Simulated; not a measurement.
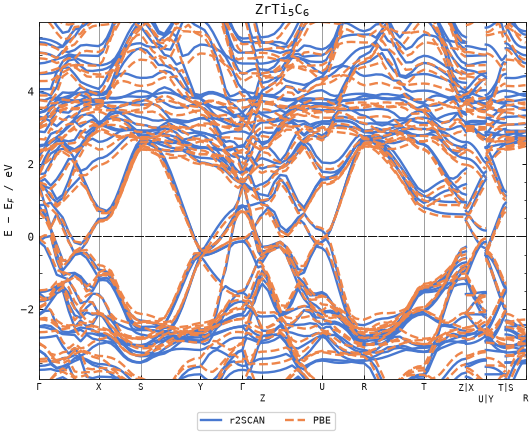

Band structures of ZrTi5C6, space group Pmmm, 12 atoms in the cell, by two methods on the same cell. Each is counted from its own Fermi level.

What changes from one method to the other?

Answer. Both give a metal. The 10 bands that come within 1 eV of the Fermi level differ by 0.12 eV on average and by 0.22 eV at most (between S and Y).

Settings. r2SCAN: DFT r2SCAN, scalar-relativistic, plane waves, PAW, no spin polarisation, 12×8×4 k mesh, 500 eV cutoff. PBE: DFT PBE, scalar-relativistic, plane waves, PAW, no spin polarisation, 12×8×4 k mesh, 420 eV cutoff.

The structure is an invented one, so it need not be a known or stable phase.

Of two timed runs behind this (inputs of 12 atoms), the shorter took 48 s of wall time and the longer 85 s, on 4 threads of AMD EPYC 7R43 (Zen 3). The hosts were shared with other jobs. The program was a development build.
